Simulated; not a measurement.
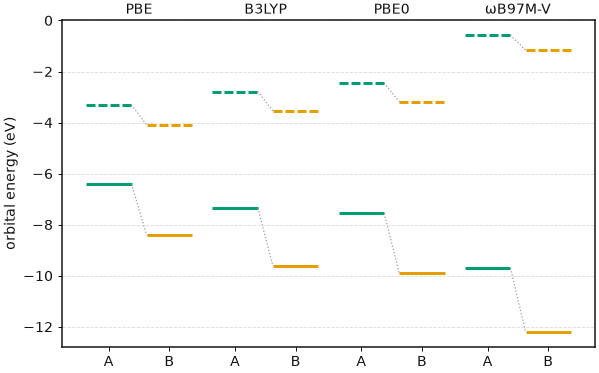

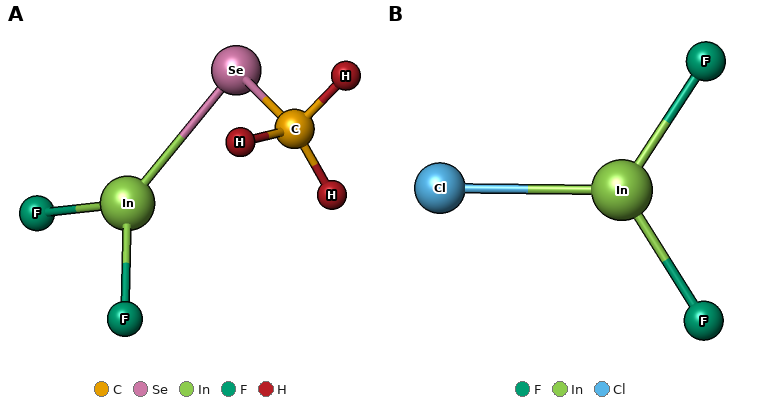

One change: A, CH₃F₂InSe (SMILES C[Se][In]([F])[F]), becomes B, InClF₂ (SMILES [F][In]([F])[Cl]). CH₃Se (bound through Se) on In is replaced by Cl. HOMO (solid) and LUMO (dashed) computed in def2-TZVPP at PBE0-D4/def2-TZVP geometries, both minima by their frequencies, gas phase.

What does the change do to HOMO and LUMO?

PBE: the HOMO falls by 2.01 eV, the LUMO falls by 0.79 eV, and the separation goes from 3.10 to 4.32 eV. B3LYP: the HOMO falls by 2.27 eV, the LUMO falls by 0.77 eV, and the separation goes from 4.57 to 6.07 eV. PBE0: the HOMO falls by 2.34 eV, the LUMO falls by 0.73 eV, and the separation goes from 5.11 to 6.72 eV. ωB97M-V: the HOMO falls by 2.50 eV, the LUMO falls by 0.59 eV, and the separation goes from 9.13 to 11.04 eV.

Do the functionals agree on the effect?

They agree on the direction for both levels; the HOMO shift lies between −2.50 and −2.01 eV and the LUMO shift between −0.79 and −0.59 eV, while the separations themselves differ by up to 6.7 eV between functionals.

Caveats: core potentials past krypton; spin-orbit coupling is left out, and with In it can shift these values; one conformer of each flexible molecule.
